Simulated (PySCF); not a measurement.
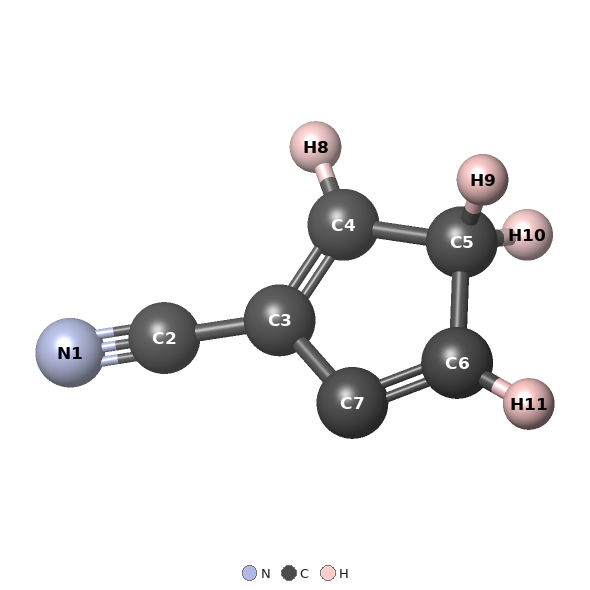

The species is neutral and a spin doublet. The geometry was computed by an optimisation with GFN2-xTB. No frequency run is at hand to confirm it as a minimum. Computed with UKS B3LYP, pcH-1 on C H N, non-relativistic (PySCF 2.14.0). Fermi-contact and spin-dipolar terms alone, no spin-orbit part.

Question. Which nucleus has the largest dipolar (anisotropic) hyperfine coupling?

Answer. 13C at C7: principal values −79.5, −58.8, 138.3 MHz.

List the isotropic and dipolar parts for the nuclei with the largest dipolar parts, one of each equivalent set.

| atom | isotope | a_iso (MHz) | dipolar part (MHz) |
| --- | --- | --- | --- |
| C7 | 13C | 472.6 | −79.5, −58.8, 138.3 |
| C6 | 13C | 23.1 | −23.0, 1.6, 21.4 |
| C3 | 13C | 44.6 | −10.6, −5.3, 15.9 |
| C5 | 13C | 66.6 | −7.1, −5.8, 12.9 |
| H11 | 1H | 37.8 | −6.6, −5.0, 11.5 |
| H9 | 1H | −3.2 | −3.9, −1.4, 5.3 |
| H8 | 1H | 10.9 | −2.7, −2.3, 5.1 |
| C4 | 13C | 42.8 | −4.2, 1.2, 3.0 |

The PySCF run behind this (11 atoms in its input) needed 34 s of wall time on one thread of Arm Neoverse V2, with a peak memory of 0.75 GiB. The host was shared with other jobs.
